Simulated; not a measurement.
C₂H₆FSi (SMILES C[Si+](C)F) (charge +1)

Input file:

```
crystal:
  periodic: [false, false, false]
  atoms:
    - { symbol: C, position_ang: [-0.93165, 1.34136, -0.69247] }
    - { symbol: Si, position_ang: [0.10608, -0.16697, -0.34321] }
    - { symbol: C, position_ang: [0.14674, -2.01019, -0.61747] }
    - { symbol: F, position_ang: [1.39755, 0.26668, 0.46571] }
    - { symbol: H, position_ang: [-1.82365, 1.06459, -1.26553] }
    - { symbol: H, position_ang: [-1.2622, 1.86676, 0.2044] }
    - { symbol: H, position_ang: [-0.37258, 2.05289, -1.31076] }
    - { symbol: H, position_ang: [-0.71034, -2.39249, -1.17318] }
    - { symbol: H, position_ang: [0.18469, -2.53714, 0.3425] }
    - { symbol: H, position_ang: [1.05338, -2.29326, -1.16351] }
total_charge: 1
basis:
  gaussian: { orbitals: def2-SVP }
hamiltonian:
  xc: pbe0
  dispersion: d4
relax:
  f_tol: 0.015
  max_steps: 40
output:
  orbitals: {}
```

Command:

```sh
dft run input.yaml --threads 1 --pin off --max-ram 2048MiB --backend cpu --events-out ev --progress --plain --runs-dir out
```

The fields are those of the relaxed geometry.

Method: RKS PBE0-D4/def2-SVP.

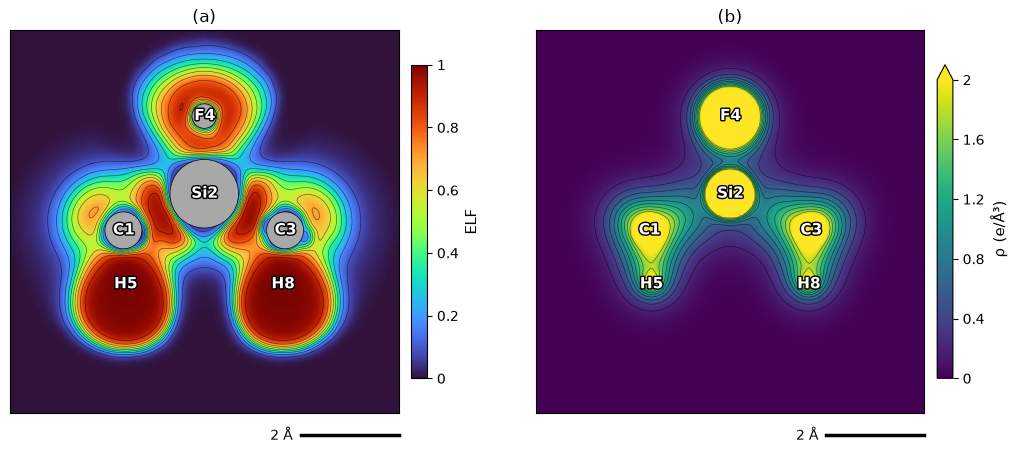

Figure 1. (a) electron localisation function; (b) electron density on the plane of atoms C3, Si2 and F4. Grey discs cover the atomic cores in the ELF map.

Q: Describe what can be read from this map.

A:
- The plane passes through C, Si, F and H nuclei.
- Si–F (1.58 Å): ρ at the midpoint is about 1.1 e/Å³; the ELF peaks at about 0.85 in the valence shell of F, 0.6 Å from its nucleus, and is about 0.50 at the midpoint.
- C–Si (1.81 Å): ρ is about 1.1 e/Å³ halfway; the ELF peaks at about 0.95 between the atoms; a shared electron pair.
- C–H (1.10 Å): ρ is about 1.9 e/Å³ halfway; the ELF climbs to about 1 towards the hydrogen, as it does in any bond to H (a covalent bond by its length).
- The ELF also peaks beside F4, away from the bonds: lone-pair regions.

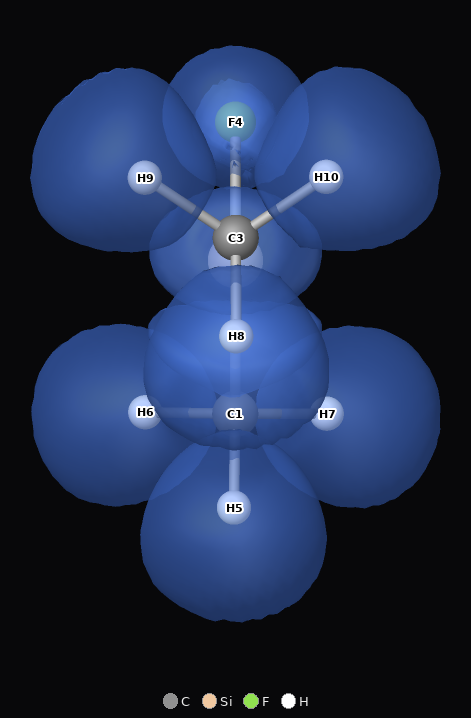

Figure 2. Isosurface of the ELF at 0.8 (blue), seen at an oblique angle. Core shells and regions of very low density are left out.

Q: Describe the localisation domains.

A: The ELF exceeds this value in two regions between bonded C–Si atoms (shared pairs), six regions around hydrogen nuclei and one region wrapped around F (its lone pairs, merged into a ring or cap).

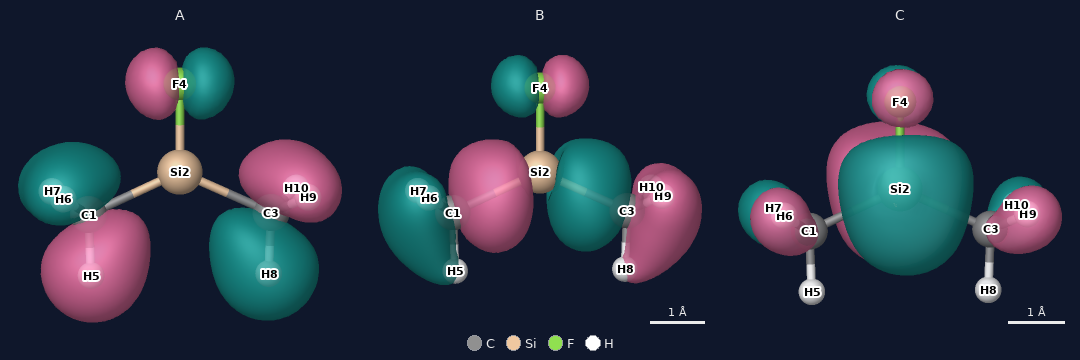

Figure 3. Three frontier orbitals at ±0.1 Å⁻³ᐟ² (teal and pink are the two phases), in no order.

Q: Which picture is the HOMO−1, the HOMO and the LUMO?

A: A is the HOMO−1 (−17.10 eV). It lies mainly on C1 (about 25 %), C3 (about 25 %), H8 (about 10 %), H5 (about 10 %) and F4 (about 10 %). B is the HOMO (−15.58 eV). It lies mainly on C1 (about 25 %), C3 (about 25 %), Si2 (about 20 %) and F4 (about 10 %). C is the LUMO (−7.81 eV). By Hirshfeld shares it lies mainly on Si2 (about 65 %), F4 (about 10 %), C1 (about 5 %) and C3 (about 5 %).

Q: What is the HOMO–LUMO gap?

A: 7.77 eV between the orbital energies.

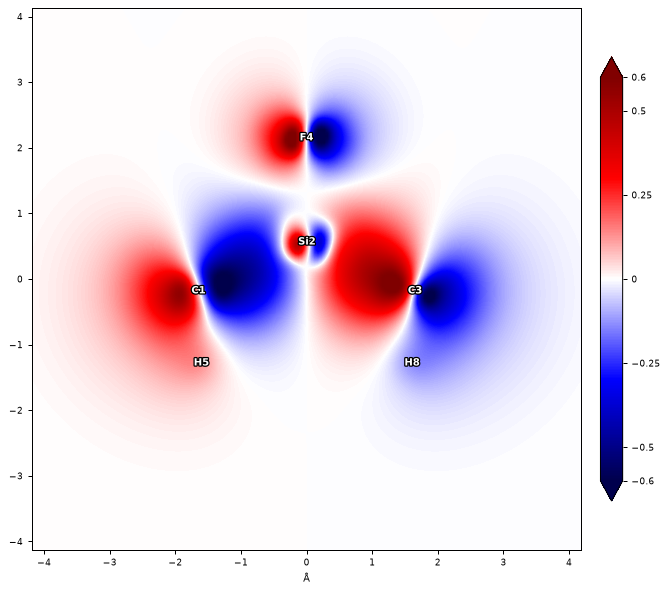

Figure 4. One frontier orbital on the plane of atoms C3, Si2 and F4 (values in Å⁻³ᐟ²; the overall sign is arbitrary).

Q: Which orbital is it: HOMO or LUMO?

A: The HOMO, at −15.58 eV. By Hirshfeld shares it lies mainly on C1 (about 25 %), C3 (about 25 %), Si2 (about 20 %) and F4 (about 10 %).

The PBE0-D4/def2-SVP relaxation behind this (10 atoms in its input) took 25 s on one thread of Arm Neoverse V1, with a peak memory of 0.17 GiB. The host was shared, so the time is rough. The program was a development build.
